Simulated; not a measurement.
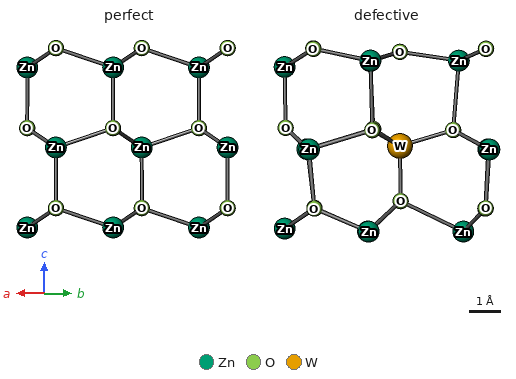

Left: perfect ZnO. Right: the same region with one point defect, after relaxing the atoms in a supercell of 96 sites. A ball-and-stick model of the atoms within 4.6 Å of one point, in a slice 4.2 Å thick across the line of sight, seen along [110].

The calculation used DFT, PBEsol, PAW, plane waves. Settings: plane-wave cutoff 420 eV; k-point mesh 1 × 1 × 1; mesh shifted by (0.25, 0.25, 0.25); collinear spin. Fermi-Dirac smearing of 0.01 eV. A uniform background neutralises the charged cell. The axes drawn are those of the host's conventional cell.

**What kind of defect was made?**

A zinc atom is replaced by tungsten.

The charge state of the cell is +2.

**What does the relaxation do around it?**

In the host the Zn atom has 4 O at 1.97 to 1.98 Å; the W atom ends with 4 O at 1.80 to 1.81 Å. Of the host's atoms, a zinc atom moves furthest from its site, by 0.25 Å. The cell ends without a net magnetic moment.

Limits of the set-up: the cell is charged, on a uniform background, and energies carry no finite-size correction.

Timing: the PBEsol relaxation behind this (96 atoms in its input) took 35 s of wall time on one NVIDIA GB300 GPU, with 8 threads of Arm Neoverse V2. The machine was shared, so the time is rough. The program was a development build.
